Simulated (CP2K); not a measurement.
# CH4FOSi (SMILES [CH2][SiH](O)F) at 3 levels

We compute a comparison of 3 runs (AM1, GFN2-xTB, PM6) of CH4FOSi. 

The calculation is run with CP2K 2026.2.

### Step 1. The system as given

CH4FOSi has 8 atoms, charge 0, and is taken as a doublet. As SMILES, `[CH2][SiH](O)F`. One bond was lengthened or shortened from a relaxed shape.

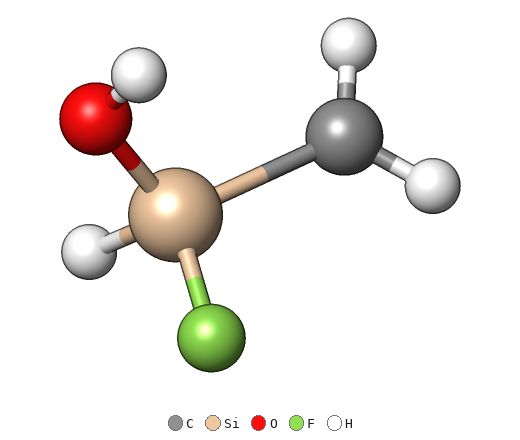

The structure, seen from a chosen angle (carbon grey, silicon light orange, oxygen red, fluorine green, hydrogen white).

### Step 2. The energy at AM1 (run 1)

The input, job.inp:

```
&force_eval
   method QS
   &dft
      charge 0
      multiplicity 2
      lsd T
      &qs
         method AM1
         eps_default 1.0E-10
         &se
            &coulomb
               cutoff [angstrom] 50
               rc_range [angstrom] 0
            &end coulomb
            &exchange
               cutoff [angstrom] 50
               rc_range [angstrom] 0
            &end exchange
         &end se
      &end qs
      &poisson
         periodic NONE
         poisson_solver ANALYTIC
      &end poisson
      &scf
         scf_guess ATOMIC
         eps_scf 1.0E-06
         max_scf 100
         &diagonalization
            algorithm STANDARD
         &end diagonalization
         &mixing
            method DIRECT_P_MIXING
            alpha 0.4
         &end mixing
      &end scf
      &print
         &moments
            periodic F
            reference COM
            max_moment 1
         &end moments
         &mo ON
            energies T
            occupation_numbers T
            ndigits 6
            &each
               qs_scf 0
            &end each
            add_last NUMERIC
         &end mo
         &hirshfeld OFF
         &end hirshfeld
      &end print
   &end dft
   &subsys
      &cell
         abc [angstrom] 11.5 11 10.8
         periodic NONE
      &end cell
      &coord
         C      4.606034     6.026478     5.696786
         Si     6.338166     5.134422     4.896500
         O      7.325066     4.534722     6.051400
         F      7.084366     6.264822     4.047400
         H      4.247634     7.000578     5.378986
         H      3.976234     5.522678     6.423886
         H      6.072166     3.999422     3.990500
         H      7.523766     5.086422     6.809500
      &end coord
   &end subsys
&end force_eval

&global
   project job
   run_type ENERGY
   print_level MEDIUM
&end global
```

The run is started by

```sh
OMP_NUM_THREADS=1 cp2k.psmp -i job.inp > job.out 2>&1
```

The log of the run:

```text
CP2K| version string:                                       CP2K version 2026.2
[...]
 GLOBAL| Method name                                                        CP2K
[...]
 GLOBAL| Run type                                                         ENERGY
[...]
                             - Atoms:                                          8
[...]
                             - Spherical basis functions:                     20
[...]
 Number of electrons:                                                         13
[...]
     1 P_Mix/Diag. 0.40E+00    0.0     0.37709134       -34.4796411848 -3.45E+01
[...]
    19 DIIS/Diag.  0.18E-06    0.0     0.00000068       -39.4545824869 -4.56E-12
  *** SCF run converged in    19 steps ***
  Core-core repulsion energy [eV]:                           1430.96543804887506
  Core Hamiltonian energy [eV]:                             -1793.14503692281687
  Two-electron integral energy [eV]:                        -1422.86838015377680
  Electronic energy [eV]:                                   -2504.57922699970504
  Total energy [eV]:                                        -1073.61378895082998
  Atomic reference energy [eV]:                              1068.34336893668410
  Heat of formation [kcal/mol]:                              -121.53878245990568
[...]
 SE_DIPOLE| Moment [Debye]          0.70013297      -0.24675340      -1.09902012
 SE_DIPOLE| Derivative [a.u.]       0.00000000       0.00000000       0.00000000
 ENERGY| Total FORCE_EVAL ( QS ) energy [hartree]            -39.454582486886423
[...]
```

Wall time 0.22 s (1 thread of Arm Neoverse V2, shared host).

### Step 3. A single-point energy at GFN2-xTB (run 2)

The input, molecule.xyz:

```xyz
8

C     -1.363831     0.616756     0.317086
Si     0.368300    -0.275300    -0.483200
O      1.355200    -0.875000     0.671700
F      1.114500     0.855100    -1.332300
H     -1.722231     1.590856    -0.000714
H     -1.993631     0.112956     1.044186
H      0.102300    -1.410300    -1.389200
H      1.553900    -0.323300     1.429800
```

The input, run.inp:

```
&global
  project run
  run_type ENERGY
  print_level MEDIUM
&end global

&force_eval
  method Quickstep
  &dft
    charge 0
    multiplicity 2
    spin_polarized T
    # Quickstep
    &qs
      method XTB
      eps_default 1.0E-10
      &xtb
        gfn_type TBLITE
        &tblite
          method GFN2
        &end tblite
        check_atomic_charges F
      &end xtb
    &end qs
    # no periodic images
    &poisson
      periodic NONE
      poisson_solver ANALYTIC
    &end poisson
    &scf
      scf_guess ATOMIC
      eps_scf 1.0E-07
      max_scf 150
      added_mos 8
      &diagonalization
        algorithm STANDARD
      &end diagonalization
      &mixing
        method DIRECT_P_MIXING
        alpha 0.4
      &end mixing
      &smear ON
        method FERMI_DIRAC
        electronic_temperature [K] 300
        fixed_magnetic_moment 1.0
      &end smear
    &end scf
    # extra output
    &print
      &moments
        periodic F
        reference COM
        max_moment 1
      &end moments
      &mo ON
        energies T
        occupation_numbers T
        ndigits 6
        &each
          qs_scf 0
        &end each
        add_last NUMERIC
      &end mo
      &hirshfeld OFF
      &end hirshfeld
    &end print
  &end dft
  # structure
  &subsys
    # box in angstrom
    &cell
      abc [angstrom] 19.5 19 18.8
      periodic NONE
    &end cell
    &topology
      coord_file_name molecule.xyz
      coord_file_format XYZ
      &center_coordinates
      &end center_coordinates
    &end topology
  &end subsys
&end force_eval
```

The run is started by

```sh
OMP_NUM_THREADS=1 cp2k.psmp -i run.inp -o run.out
```

The log of the run:

```text
CP2K| version string:                                       CP2K version 2026.2
[...]
 GLOBAL| Method name                                                        CP2K
[...]
 GLOBAL| Run type                                                         ENERGY
[...]
                             - Atoms:                                          8
[...]
                             - Spherical basis functions:                     25
[...]
 Number of electrons:                                                         13
[...]
  *** SCF run converged in    20 steps ***
[...]
  Fermi energy:                                                -0.27333993953965
[...]
 TB_DIPOLE| Moment [Debye]         -0.71933057      -0.23454868       1.25956961
 TB_DIPOLE| Derivative [a.u.]       0.00000000       0.00000000       0.00000000
[...]
 ENERGY| Total FORCE_EVAL ( QS ) energy [hartree]            -14.721679702735280
[...]
```

Run time: 0.24 s. Hardware: 1 thread of Arm Neoverse V2, shared host.

### Step 4. The energy at PM6 (run 3)

molecule.xyz is that of step 3.

The input, run.inp:

```
&GLOBAL
  PROJECT run
  RUN_TYPE ENERGY
  PRINT_LEVEL MEDIUM
&END
&FORCE_EVAL
  METHOD Quickstep
  &DFT
    CHARGE 0
    MULTIPLICITY 2
    SPIN_POLARIZED T
    &QS
      METHOD PM6
      EPS_DEFAULT 1.0E-10
      &SE
        &COULOMB
          CUTOFF [angstrom] 50
          RC_RANGE [angstrom] 0
        &END
        &EXCHANGE
          CUTOFF [angstrom] 50
          RC_RANGE [angstrom] 0
        &END
      &END
    &END
    &POISSON
      PERIODIC NONE
      POISSON_SOLVER ANALYTIC
    &END
    &SCF
      SCF_GUESS ATOMIC
      EPS_SCF 1.0E-07
      MAX_SCF 150
      &DIAGONALIZATION
        ALGORITHM STANDARD
      &END
      &MIXING
        METHOD DIRECT_P_MIXING
        ALPHA 0.4
      &END
    &END
    &PRINT
      &MOMENTS
        PERIODIC F
        REFERENCE COM
        MAX_MOMENT 1
      &END
      &MO ON
        ENERGIES T
        OCCUPATION_NUMBERS T
        NDIGITS 6
        &EACH
          QS_SCF 0
        &END
        ADD_LAST NUMERIC
      &END
      &HIRSHFELD OFF
      &END
    &END
  &END
  &SUBSYS
    &CELL
      ABC [angstrom] 15.5 15 14.8
      PERIODIC NONE
    &END
    &TOPOLOGY
      COORD_FILE_NAME molecule.xyz
      COORD_FILE_FORMAT XYZ
      &CENTER_COORDINATES
      &END
    &END
  &END
&END
```

The run is started by

```sh
OMP_NUM_THREADS=1 cp2k.psmp -i run.inp > run.out 2>&1
```

The log of the run:

```text
CP2K| version string:                                       CP2K version 2026.2
[...]
 GLOBAL| Method name                                                        CP2K
[...]
 GLOBAL| Run type                                                         ENERGY
[...]
                             - Atoms:                                          8
[...]
                             - Spherical basis functions:                     25
[...]
 Number of electrons:                                                         13
[...]
     1 P_Mix/Diag. 0.40E+00    0.0     0.36734154       -32.1590671908 -3.22E+01
[...]
    21 DIIS/Diag.  0.72E-07    0.0     0.00000009       -37.2617096867 -2.42E-13
  *** SCF run converged in    21 steps ***
  Core-core repulsion energy [eV]:                           1320.72037527961947
  Core Hamiltonian energy [eV]:                             -1696.43407597416171
  Two-electron integral energy [eV]:                        -1276.45796948354132
  Electronic energy [eV]:                                   -2334.66306071593226
  Total energy [eV]:                                        -1013.94268543631290
  Atomic reference energy [eV]:                              1008.45250343668397
  Heat of formation [kcal/mol]:                              -126.60661463928992
[...]
 SE_DIPOLE| Moment [Debye]          0.50124372      -0.13266464      -1.70571935
 SE_DIPOLE| Derivative [a.u.]       0.00000000       0.00000000       0.00000000
 ENERGY| Total FORCE_EVAL ( QS ) energy [hartree]            -37.261709686698424
[...]
```

It took 0.24 s on 1 thread of Arm Neoverse V2, shared host.

### Step 5. Overview of the runs

```
run     level  SCF convergence threshold  iteration cap  energy (Eh)  dipole moment (D)  HOMO energy (eV)  heat of formation (kcal/mol)  wall time
  1       AM1                      1e-06            100   -39.454582               1.33            -10.00                        -121.5     0.22 s
  2  GFN2-xTB                      1e-07            150   -14.721680               1.47             -9.80                             –     0.24 s
  3       PM6                      1e-07            150   -37.261710               1.78             -9.70                        -126.6     0.24 s
```

### Step 6. Outcome

| quantity | value |
| --- | --- |
| run 3: total energy | -37.26171 Eh |
| run 3: dipole moment | 1.78 D |
| run 3: HOMO energy (highest over α and β) | -9.70 eV |
| run 3: heat of formation | -126.6 kcal/mol |

The dipole moment (its size) runs from 1.33 D (AM1) to 1.78 D (PM6). Some of these are taken from atomic charges alone. Force-field and semi-empirical energies have zeros of their own, so their totals don't compare. All runs together took 0.7 s, the longest 0.24 s.
